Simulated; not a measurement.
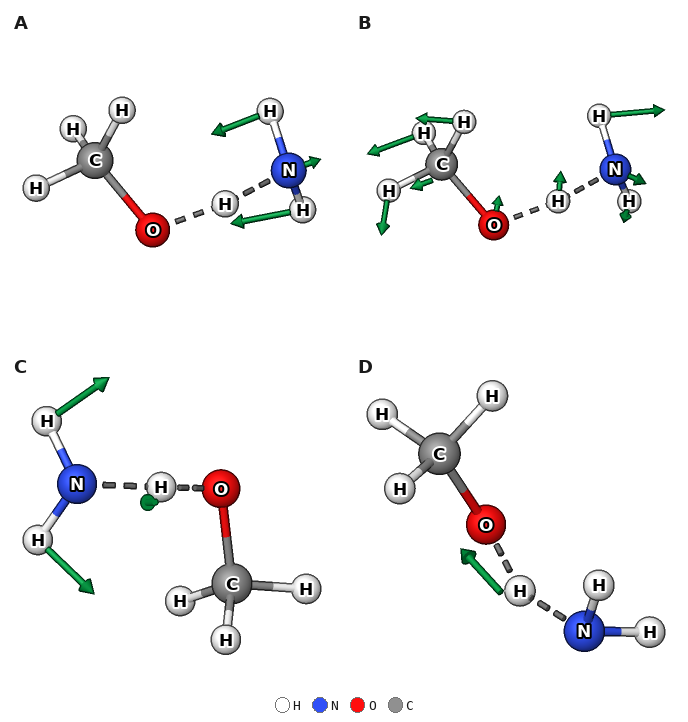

4 normal modes of one molecule or complex, as arrows. Broken sticks mark bonds that form or break. State: neutral, doublet. Harmonic vibrations computed with UKS PBE0-D4/def2-TZVP at a stationary point of the same level. It is a saddle point of order 1.

### Match the panels to the wavenumbers 1611i cm⁻¹, 181 cm⁻¹, 758 cm⁻¹, 1587 cm⁻¹.

A: 758 cm⁻¹
B: 181 cm⁻¹
C: 1587 cm⁻¹
D: 1611i cm⁻¹

Cost: the PBE0-D4/def2-TZVP vibrational analysis behind this (9 atoms in its input) took 48 s of wall time on 4 threads (processor not recorded). The program was a development build.
